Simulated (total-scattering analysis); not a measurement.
# The surroundings of an atom in liquid B₂O₃

The sample is liquid B₂O₃ at 1500 K, 70 atoms in a periodic box. The method: ab initio molecular dynamics, DFT, LDA, plane waves, PAW, Langevin thermostat, no spin, fixed volume, run in the unnamed code. The density is 1.55 g/cm³, the mean pressure −1.5 GPa. All curves are averages over 1.3 ps. That is long enough for bond lengths and angles, too short for slow changes of the network. It starts from the last frame of a classical run.

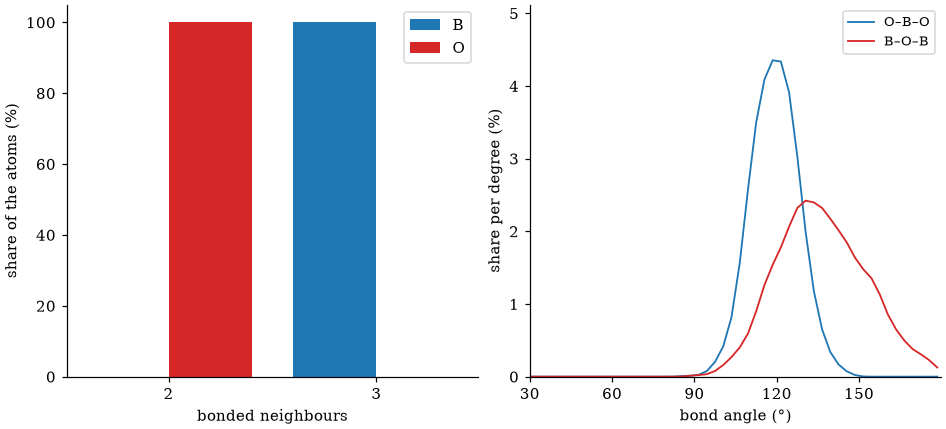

Two atoms count as bonded up to 1.76 Å for B–O, the first minimum of their pair function; no other pairs are counted. All B atoms have three neighbours. All O atoms have two neighbours. The O–B–O angle is most often about 120°, near the 120° in a flat triangle. The B–O–B angle is most often about 131°, the angle at the corner that two polyhedra share.

Unless a measurement is named, the values are calculated.

Measured cost: 56 min on 8 threads of Arm Neoverse V2, shared host (unnamed code, dynamics of 1686 steps, LDA, B2O3, 70 atoms, k-mesh 1×1×1, cutoff 420 eV).
